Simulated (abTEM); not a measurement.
# Simulated microscope pictures of CaPb₃ along [110]

CaPb₃ (space group Pm3̄m, No. 221), with a = 4.980 Å. Multislice simulation (abTEM) with 300 keV electrons focused to a probe of 18 mrad half-angle, through 28 Å of crystal along [110], averaged over 2 snapshots of vibrating atoms. The potential is that of free atoms plus the change by bonding from a PBE density from GPAW (a 450 eV cutoff and 5 × 5 × 5 k-points). The annular bright-field detector collects from 9 to 18 mrad. Columns that are equal by symmetry are averaged. Symbols in the lower left quarter mark the atom columns.

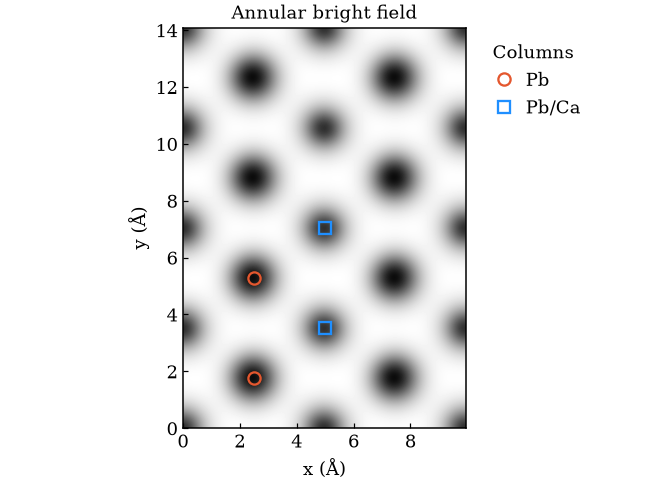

In the annular bright field atoms are dark: the Pb column lies about 41 % under the open gap and Pb/Ca about 36 %.

The structure is taken as given: this run doesn't tell whether it is the form that the compound takes at room conditions.

The run (abTEM, STEM image, CaPb3) took 80 s on 1 thread of Arm Neoverse N1, shared host.
